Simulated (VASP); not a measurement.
# A vacancy on the Cu site in Cu, part 3 of 3

How easily does a vacancy on the Cu site form in Cu? The host is relaxed first, then a supercell is run with and without the defect.

VASP 6.6.1; PBEsol; plane waves and PAW (Cu).

So far. Step 2 (Relaxing the host crystal): The run ended after 3 ionic steps, 0.008 eV below its first step, once forces and stress met EDIFFG = -0.02. Step 3 (The supercell without the defect): The host is treated as a metal, as its relaxation found a gap under 0.3 eV or none, and only the neutral defect is run.

## 4. Relaxing the defect

System of this step: Cu. The cell holds 31 atoms: 31 Cu. Cell: a = 7.127 Å, b = 7.127 Å, c = 7.127 Å, α = 90.0°, β = 90.0°, γ = 90.0°. It derives from Cu. Nearest the centre at fractional (0.500, 0.000, 0.000): Cu1 at 2.52 Å, Cu2 at 2.52 Å, Cu4 at 2.52 Å, Cu6 at 2.52 Å, Cu8 at 2.52 Å, Cu7 at 2.52 Å, Cu14 at 2.52 Å, Cu12 at 2.52 Å.

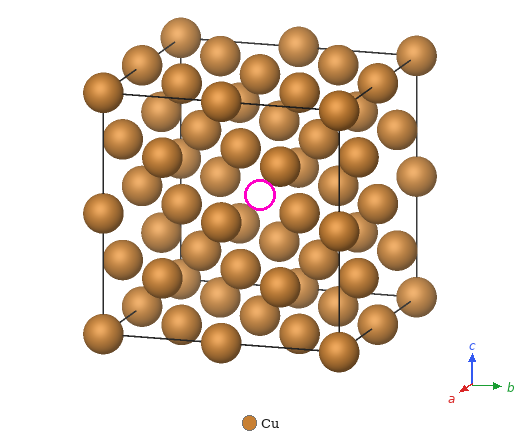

The cell of this step (copper orange). A ring marks the centre wherever it is empty. Some periodic images of atoms are drawn too.

The host is treated as a metal, since its gap is under 0.3 eV or closed. The run keeps 48 symmetry operations, which cuts the number of k-points but bars distortions that break them. The atoms relax at the host's fixed cell.

INCAR reads:

```
SYSTEM = Cu
PREC = Normal
ENCUT = 300
EDIFF = 1E-05
NELM = 120
ISMEAR = 1
SIGMA = 0.2
LREAL = Auto
ALGO = Fast
GGA = PS
NBANDS = 200
LASPH = .TRUE.
LORBIT = 11
LWAVE = .FALSE.
LCHARG = .TRUE.
KPAR = 4
NCORE = 2
IBRION = 2
NSW = 50
ISIF = 2
EDIFFG = -0.03
POTIM = 0.4
MAXMIX = 40
ISYM = 2
```

POSCAR reads:

```
Cu
1.0
    7.1271071748      0.0000000000      0.0000000000
    0.0000000000      7.1271071748      0.0000000000
    0.0000000000      0.0000000000      7.1271071748
Cu
31
Direct
    0.7500000000      0.2500000000      0.0000000000
    0.7500000000      0.0000000000      0.2500000000
    0.0000000000      0.0000000000      0.0000000000
    0.2500000000      0.2500000000      0.0000000000
    0.5000000000      0.5000000000      0.0000000000
    0.7500000000      0.7500000000      0.0000000000
    0.2500000000      0.0000000000      0.2500000000
    0.5000000000      0.2500000000      0.2500000000
    0.7500000000      0.5000000000      0.2500000000
    0.5000000000      0.0000000000      0.5000000000
    0.7500000000      0.2500000000      0.5000000000
    0.7500000000      0.0000000000      0.7500000000
    0.0000000000      0.5000000000      0.0000000000
    0.2500000000      0.7500000000      0.0000000000
    0.0000000000      0.2500000000      0.2500000000
    0.2500000000      0.5000000000      0.2500000000
    0.5000000000      0.7500000000      0.2500000000
    0.0000000000      0.0000000000      0.5000000000
    0.2500000000      0.2500000000      0.5000000000
    0.5000000000      0.5000000000      0.5000000000
    0.7500000000      0.7500000000      0.5000000000
    0.2500000000      0.0000000000      0.7500000000
    0.5000000000      0.2500000000      0.7500000000
    0.7500000000      0.5000000000      0.7500000000
    0.0000000000      0.7500000000      0.2500000000
    0.0000000000      0.5000000000      0.5000000000
    0.2500000000      0.7500000000      0.5000000000
    0.0000000000      0.2500000000      0.7500000000
    0.2500000000      0.5000000000      0.7500000000
    0.5000000000      0.7500000000      0.7500000000
    0.0000000000      0.7500000000      0.7500000000
```

KPOINTS reads:

```
Automatic mesh
0
Monkhorst-Pack
5 5 5
0 0 0
```

Potentials, in the order of the species: Cu (PBE family, release 64).

The run is started by

```sh
$ mpirun -np 8 vasp_std
```

The program printed:

```text
[banner, memory and clock lines left out]
running    8 mpi-ranks, on    1 nodes
 distrk:  each k-point on    2 cores,    4 groups
 distr:  one band on    2 cores,    1 groups

 POSCAR found type information on POSCAR Cu
 POSCAR found :  1 types and      31 ions
 [... a notice as in an earlier step ...]

 LDA part: xc-table for (Slater+PW92), standard interpolation
 POSCAR, INCAR and KPOINTS ok, starting setup
 FFT: planning ... GRIDC
 FFT: planning ... GRID_SOFT
 FFT: planning ... GRID
 WAVECAR not read
 entering main loop
       N       E                     dE             d eps       ncg     rms          rms(c)
DAV:   1     0.306555664333E+04    0.30656E+04   -0.94084E+04  4000   0.199E+03
DAV:   2     0.356203183662E+03   -0.27094E+04   -0.26373E+04  4000   0.491E+02
DAV:   3    -0.135315522423E+03   -0.49152E+03   -0.45069E+03  4000   0.242E+02
DAV:   4    -0.165359867620E+03   -0.30044E+02   -0.29138E+02  4296   0.846E+01
DAV:   5    -0.166013553235E+03   -0.65369E+00   -0.65200E+00  4376   0.142E+01    0.468E+01
RMM:   6    -0.142836121691E+03    0.23177E+02   -0.35924E+02  4007   0.110E+02    0.235E+01
RMM:   7    -0.132164366224E+03    0.10672E+02   -0.73567E+01  4001   0.536E+01    0.404E+00
RMM:   8    -0.132247669494E+03   -0.83303E-01   -0.41996E+00  4028   0.557E+00    0.187E+00
RMM:   9    -0.132239864941E+03    0.78046E-02   -0.68364E-01  4081   0.383E+00    0.442E-01
RMM:  10    -0.132246758199E+03   -0.68933E-02   -0.18875E-01  4377   0.170E+00    0.245E-01
RMM:  11    -0.132246106317E+03    0.65188E-03   -0.39007E-02  4255   0.744E-01    0.289E-01
RMM:  12    -0.132245835597E+03    0.27072E-03   -0.98294E-03  4422   0.339E-01    0.180E-01
RMM:  13    -0.132245407268E+03    0.42833E-03   -0.36058E-03  4461   0.187E-01    0.700E-02
RMM:  14    -0.132245430745E+03   -0.23477E-04   -0.69428E-04  4338   0.915E-02    0.303E-02
RMM:  15    -0.132245449162E+03   -0.18417E-04   -0.29010E-04  4329   0.537E-02    0.175E-02
RMM:  16    -0.132245442199E+03    0.69634E-05   -0.36994E-05  2729   0.278E-02
   1 F= -.13224544E+03 E0= -.13224379E+03  d E =-.132245E+03
 curvature:   0.00 expect dE= 0.000E+00 dE for cont linesearch  0.000E+00
 trial: gam= 0.00000 g(F)=  0.206E-01 g(S)=  0.000E+00 ort = 0.000E+00 (trialstep = 0.100E+01)
 search vector abs. value=  0.206E-01
 bond charge predicted
       N       E                     dE             d eps       ncg     rms          rms(c)
DAV:   1    -0.132256255297E+03   -0.10806E-01   -0.45594E+00  4280   0.513E+00    0.143E-01
RMM:   2    -0.132261524994E+03   -0.52697E-02   -0.55750E-02  4028   0.119E+00    0.115E-01
RMM:   3    -0.132264110302E+03   -0.25853E-02   -0.26103E-02  5172   0.543E-01    0.172E-01
RMM:   4    -0.132263970301E+03    0.14000E-03   -0.21790E-03  4615   0.157E-01    0.142E-01
RMM:   5    -0.132264119734E+03   -0.14943E-03   -0.55620E-04  4919   0.633E-02    0.159E-01
RMM:   6    -0.132263572252E+03    0.54748E-03   -0.16078E-03  5620   0.117E-01    0.676E-02
RMM:   7    -0.132263498121E+03    0.74131E-04   -0.21751E-04  4004   0.724E-02    0.240E-02
RMM:   8    -0.132263483203E+03    0.14918E-04   -0.85982E-05  3885   0.417E-02    0.598E-03
RMM:   9    -0.132263484490E+03   -0.12865E-05   -0.22725E-05  2399   0.170E-02
   2 F= -.13226348E+03 E0= -.13226145E+03  d E =-.180423E-01
[...]
3 F= -.13228529E+03 E0= -.13228221E+03  d E =-.398456E-01
[...]
4 F= -.13228542E+03 E0= -.13228242E+03  d E =-.399749E-01
[...]
5 F= -.13228540E+03 E0= -.13228238E+03  d E =-.399542E-01
 curvature:  -1.41 expect dE=-0.117E-02 dE for cont linesearch -0.782E-04
 ZBRENT: accuracy reached
 trial: gam= 0.09220 g(F)=  0.829E-03 g(S)=  0.000E+00 ort =-0.107E-02 (trialstep = 0.157E+01)
 search vector abs. value=  0.807E-03
 bond charge predicted
       N       E                     dE             d eps       ncg     rms          rms(c)
DAV:   1    -0.132285519743E+03   -0.12548E-03   -0.44187E-01  4208   0.161E+00    0.427E-02
RMM:   2    -0.132286202860E+03   -0.68312E-03   -0.62018E-03  4039   0.421E-01    0.107E-01
RMM:   3    -0.132287672079E+03   -0.14692E-02   -0.60989E-03  4205   0.310E-01    0.244E-01
RMM:   4    -0.132290399004E+03   -0.27269E-02   -0.63411E-03  5075   0.235E-01    0.451E-01
RMM:   5    -0.132290192407E+03    0.20660E-03   -0.55059E-04  4307   0.748E-02    0.442E-01
RMM:   6    -0.132286791495E+03    0.34009E-02   -0.43736E-03  5675   0.222E-01    0.169E-01
RMM:   7    -0.132286593541E+03    0.19795E-03   -0.23372E-04  4985   0.508E-02    0.126E-01
RMM:   8    -0.132286411603E+03    0.18194E-03   -0.13773E-04  4177   0.472E-02    0.817E-02
RMM:   9    -0.132286248436E+03    0.16317E-03   -0.60544E-04  5560   0.663E-02    0.259E-02
RMM:  10    -0.132286238563E+03    0.98735E-05   -0.39311E-05  2771   0.241E-02
   6 F= -.13228624E+03 E0= -.13228320E+03  d E =-.842168E-03
 trial-energy change:   -0.000842  1 .order   -0.000808   -0.001150   -0.000467
 step:   2.6494(harm=  2.6494)  dis= 0.00302  next Energy=  -132.286364 (dE=-0.968E-03)
 reached required accuracy - stopping structural energy minimisation
```

The job ended after 2.4 min (8 MPI ranks of Intel Xeon 6975P-C (Granite Rapids), shared host; peak memory 2.1 GiB; 15 min of CPU time).

From OUTCAR (step 4):

```text
 Subroutine GETGRP returns: Found 48 space group operations
 (whereof 16 operations were pure point group operations)

The static configuration has the point symmetry D_4h.
 The point group associated with its full space group is O_h .

 Found     10 irreducible k-points:

   k-points           NKPTS =     10   k-points in BZ     NKDIM =     10   number of bands    NBANDS=    200

   NELECT =     341.0000    total number of electrons

 E-fermi :   7.4966

 k-point     1 :       0.0000    0.0000    0.0000
  band No.  band energies     occupation
    ...
    173       7.2938      2.05297
    174       7.2938      2.05297
    175       7.4292      1.53585
    176       7.4292      1.53585
    177       7.4292      1.53585
    178       7.6373      0.07780
    179       9.2418     -0.00000
    180       9.2418     -0.00000
    181       9.2418     -0.00000
    182      11.4955     -0.00000
    ...

 k-point     2 :       0.2000    0.0000    0.0000
  band No.  band energies     occupation
    ...
    170       6.9439      2.00066
    171       7.1598      2.03851
    172       7.3099      2.03345
    173       7.3538      1.92929
    174       7.3538      1.92929
    175       8.1310     -0.00007
    176       8.1419     -0.00005
    177       8.1419     -0.00005
    178       8.3526     -0.00000
    179       8.5865     -0.00000
    ...

  Total       -9.1403853     -9.1403853     -9.1403853     -0.0000000      0.0000000      0.0000000
  in kB      -40.4515545    -40.4515545    -40.4515545     -0.0000000      0.0000000      0.0000000
  external PRESSURE =     -40.4515545 kB  Pullay stress =       0.0000000 kB

 POSITION                                       TOTAL-FORCE (eV/Angst)
 -----------------------------------------------------------------------------------
      5.32328      1.75973      0.00000         0.004719      0.004719      0.000000
      5.32328      0.00000      1.75973         0.004719     -0.000000      0.004719
      0.00000      0.00000      0.00000         0.000000     -0.000000      0.000000
      1.80383      1.75973      0.00000        -0.004719      0.004719      0.000000
      3.56355      3.56355      0.00000         0.000000     -0.000000      0.000000
      5.32328      5.36738      0.00000         0.004719     -0.004719      0.000000
      1.80383      0.00000      1.75973        -0.004719     -0.000000      0.004719
      3.56355      1.75973      1.75973         0.000000      0.004719      0.004719
      5.33995      3.56355      1.77639        -0.011060     -0.000000     -0.011060
      3.56355      0.00000      3.56355         0.000000     -0.000000      0.000000
      5.33995      1.77639      3.56355        -0.011060     -0.011060      0.000000
      5.32328      0.00000      5.36738         0.004719     -0.000000     -0.004719
      0.00000      3.56355      0.00000         0.000000     -0.000000      0.000000
      1.80383      5.36738      0.00000        -0.004719     -0.004719      0.000000
      0.00000      1.77639      1.77639         0.000000     -0.011060     -0.011060
      1.78716      3.56355      1.77639         0.011060     -0.000000     -0.011060
      3.56355      5.36738      1.75973         0.000000     -0.004719      0.004719
      0.00000      0.00000      3.56355         0.000000     -0.000000      0.000000
      1.78716      1.77639      3.56355         0.011060     -0.011060      0.000000
      3.56355      3.56355      3.56355         0.000000     -0.000000      0.000000
      5.33995      5.35072      3.56355        -0.011060      0.011060      0.000000
      1.80383      0.00000      5.36738        -0.004719     -0.000000     -0.004719
      3.56355      1.75973      5.36738         0.000000      0.004719     -0.004719
      5.33995      3.56355      5.35072        -0.011060     -0.000000      0.011060
      0.00000      5.35072      1.77639         0.000000      0.011060     -0.011060
      0.00000      3.56355      3.56355         0.000000     -0.000000      0.000000
      1.78716      5.35072      3.56355         0.011060      0.011060      0.000000
      0.00000      1.77639      5.35072         0.000000     -0.011060      0.011060
      1.78716      3.56355      5.35072         0.011060     -0.000000      0.011060
      3.56355      5.36738      5.36738         0.000000     -0.004719     -0.004719
      0.00000      5.35072      5.35072         0.000000      0.011060      0.011060
 -----------------------------------------------------------------------------------
    total drift:                                0.000000     -0.000000     -0.000000

  FREE ENERGIE OF THE ION-ELECTRON SYSTEM (eV)
  ---------------------------------------------------
  free  energy   TOTEN  =      -132.2862385628 eV

  energy  without entropy=     -132.2771312603  energy(sigma->0) =     -132.28320280

 total charge
# of ion       s       p       d       tot
------------------------------------------
    1        0.467   0.390   9.175  10.032
    2        0.467   0.390   9.175  10.032
    3        0.471   0.421   9.169  10.061
    4        0.467   0.390   9.175  10.032
    5        0.471   0.421   9.169  10.061
    6        0.467   0.390   9.175  10.032
    7        0.467   0.390   9.175  10.032
    8        0.467   0.390   9.175  10.032
    9        0.460   0.413   9.170  10.043
   10        0.471   0.421   9.169  10.061
   11        0.460   0.413   9.170  10.043
   12        0.467   0.390   9.175  10.032
   13        0.462   0.401   9.179  10.042
   14        0.467   0.390   9.175  10.032
   15        0.460   0.413   9.170  10.043
   16        0.460   0.413   9.170  10.043
   17        0.467   0.390   9.175  10.032
   18        0.462   0.401   9.179  10.042
   19        0.460   0.413   9.170  10.043
   20        0.462   0.401   9.179  10.042
   21        0.460   0.413   9.170  10.043
   22        0.467   0.390   9.175  10.032
   23        0.467   0.390   9.175  10.032
   24        0.460   0.413   9.170  10.043
   25        0.460   0.413   9.170  10.043
   26        0.461   0.414   9.171  10.045
   27        0.460   0.413   9.170  10.043
   28        0.460   0.413   9.170  10.043
   29        0.460   0.413   9.170  10.043
   30        0.467   0.390   9.175  10.032
   31        0.460   0.413   9.170  10.043
--------------------------------------------------
tot         14.385  12.516 284.349 311.251

[... 6 parts as in an earlier step ...]

[... 6 further parts left out ...]
```

Step by step:

```csv
step,energy less that of the first step (eV),largest force (eV/Å)
1,0.0000,0.2081
2,-0.0180,0.1582
3,-0.0398,0.0397
4,-0.0400,0.0402
5,-0.0400,0.0386
6,-0.0408,0.0156
```

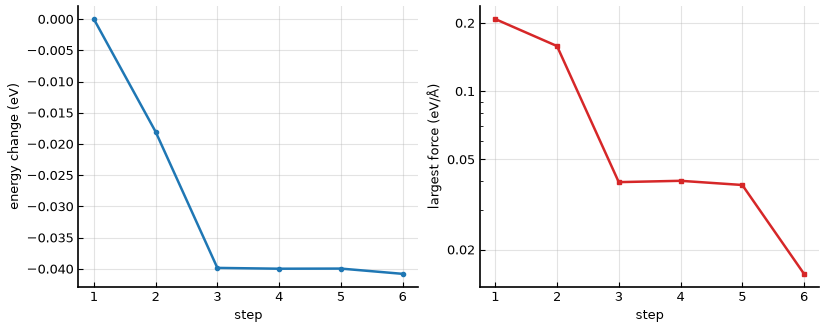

Energy and largest force along the relaxation.

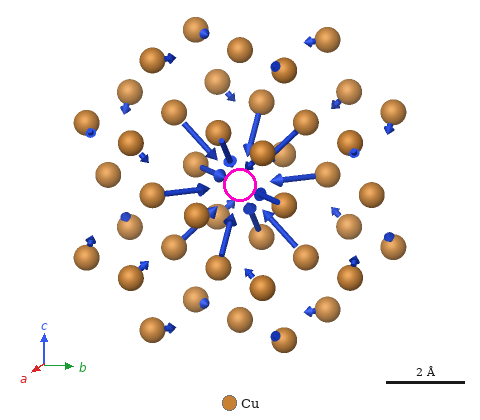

Displacements in the relaxation near the centre, exaggerated; the longest in the cell stands for 0.03 Å. A ring marks the centre wherever it is empty.

The atoms that moved most (Å):

```csv
atom,dx,dy,dz,length
Cu6,-0.022,0.022,0.000,0.031
Cu12,-0.022,0.000,0.022,0.031
Cu30,0.000,0.022,0.022,0.031
Cu2,-0.022,0.000,-0.022,0.031
Cu14,0.022,0.022,0.000,0.031
Cu23,0.000,-0.022,0.022,0.031
Cu17,0.000,0.022,-0.022,0.031
Cu1,-0.022,-0.022,0.000,0.031
```

The relaxed structure:

```xyz
31
Lattice="7.1271 0.0000 0.0000 0.0000 7.1271 0.0000 0.0000 0.0000 7.1271" Properties=species:S:1:pos:R:3 pbc="T T T"
Cu    5.3233    1.7597    0.0000
Cu    5.3233    0.0000    1.7597
Cu    0.0000    0.0000    0.0000
Cu    1.8038    1.7597    0.0000
Cu    3.5636    3.5636    0.0000
Cu    5.3233    5.3674    0.0000
Cu    1.8038    0.0000    1.7597
Cu    3.5636    1.7597    1.7597
Cu    5.3399    3.5636    1.7764
Cu    3.5636    0.0000    3.5636
Cu    5.3399    1.7764    3.5636
Cu    5.3233    0.0000    5.3674
Cu    0.0000    3.5636    0.0000
Cu    1.8038    5.3674    0.0000
Cu    0.0000    1.7764    1.7764
Cu    1.7872    3.5636    1.7764
Cu    3.5636    5.3674    1.7597
Cu    0.0000    0.0000    3.5636
Cu    1.7872    1.7764    3.5636
Cu    3.5636    3.5636    3.5636
Cu    5.3399    5.3507    3.5636
Cu    1.8038    0.0000    5.3674
Cu    3.5636    1.7597    5.3674
Cu    5.3399    3.5636    5.3507
Cu    0.0000    5.3507    1.7764
Cu    0.0000    3.5636    3.5636
Cu    1.7872    5.3507    3.5636
Cu    0.0000    1.7764    5.3507
Cu    1.7872    3.5636    5.3507
Cu    3.5636    5.3674    5.3674
Cu    0.0000    5.3507    5.3507
```

This step gave:

| Property | Result |
| --- | --- |
| electronic cycles | 57 |
| electrons | 341 |
| free energy (TOTEN) | -132.2862 eV |
| energy at zero smearing | -132.2832 eV |
| Fermi energy | 7.497 eV |

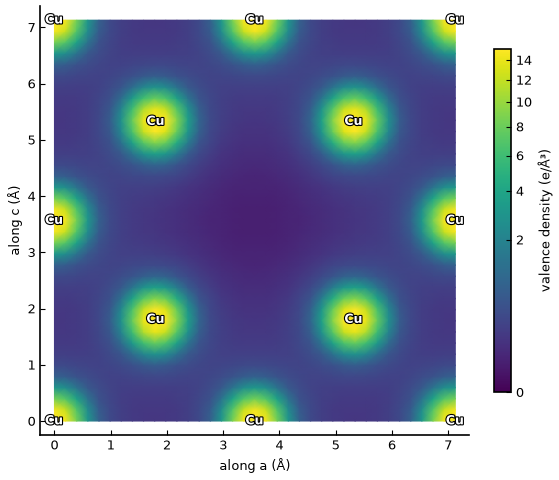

Valence density in the ac plane at fractional y = 0.000, through the centre, with atoms of Cu within 0.45 Å of it. It is the smooth field of the valence electrons, not physical close to the nuclei. The colour scale is stretched toward low values.

The run ended after 6 ionic steps, 0.041 eV below its first step, once the forces on the free atoms met EDIFFG = -0.03.

The 12 first neighbours (Cu) lie 2.52 Å from the site in the perfect crystal and 2.49 Å on average after the relaxation (-1.2 %).

## 5. Putting the energies together

This step: point defect, PBEsol; plane waves and PAW (VASP 6.6.1).

No new run; the numbers come from the runs before.

This step gave:

```yaml
formation_energy_of_the_neutral_defect: 1.274 eV
```

Formation energy:

```csv
formation energy (eV),largest move (Å)
1.274,0.03118
```

The formation energy is the energy of the relaxed defect cell less that of the perfect cell, with each removed atom booked to its reference and each added atom taken from it.

References, in eV an atom: Cu -4.308 (the host). They were run at the supercell's cutoff and functional, without U, and count each element from its own phase.

## 6. Outcome

```yaml
formation_energy_at_charge_0: 1.274 eV
```

A vacancy on the Cu site costs 1.27 eV, with every exchanged atom at the energy of its element. The 12 first neighbours (Cu) lie 2.52 Å from the site in the perfect crystal and 2.49 Å on average after the relaxation (-1.2 %). With metallic smearing the value can move by tenths of an eV with the k mesh. The supercell of 32 atoms is small, so interactions between images remain.

[Lines on the potential files, build, host, timing and source positions are cut from VASP's logs without a mark.]

[Logs are printed without paths, hosts, clocks, repeated set-up lines and the standing remarks that a program may print on its own settings, such as how far it seeks lower states.]

[Hosts, paths, dates, database ids (printed as entryN), source tags and the programs' standing remarks are cut or masked in the printed files.]

[Runs that stopped without an error message from VASP are left out.]

[In band tables of VASP the shares of atoms and orbitals are scaled to a sum of 1 inside the atoms' spheres.]
